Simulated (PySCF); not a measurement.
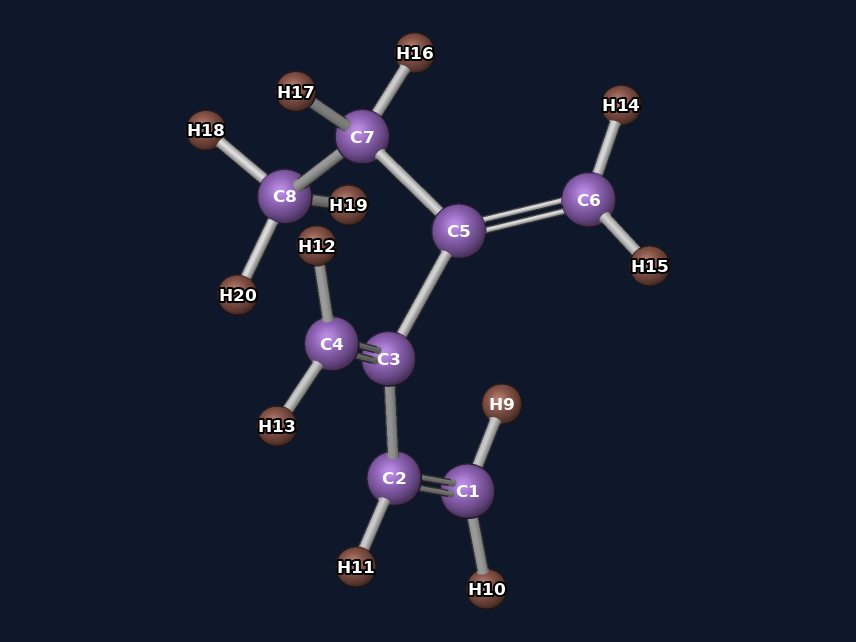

The questions are on isotropic NMR shieldings of the C atoms. Geometry: a frame of a GFN2-xTB molecular-dynamics simulation, not a minimum. Method: GIAO PBE0/pcSseg-1 NMR shielding, non-relativistic, gas phase (PySCF 2.14.0).

List the isotropic NMR shieldings of the C atoms.

```
atom  σ (ppm)
  C1     54.9
  C2     44.8
  C3     27.4
  C4     65.8
  C5     16.3
  C6     66.1
  C7    150.1
  C8    175.1
```

Run time: the PBE0/pcSseg-1 NMR shielding run behind this (20 atoms in its input) took 28 s of wall time on one thread of Arm Neoverse V1, with a peak memory of 0.95 GiB. The host was shared, so the time is rough.
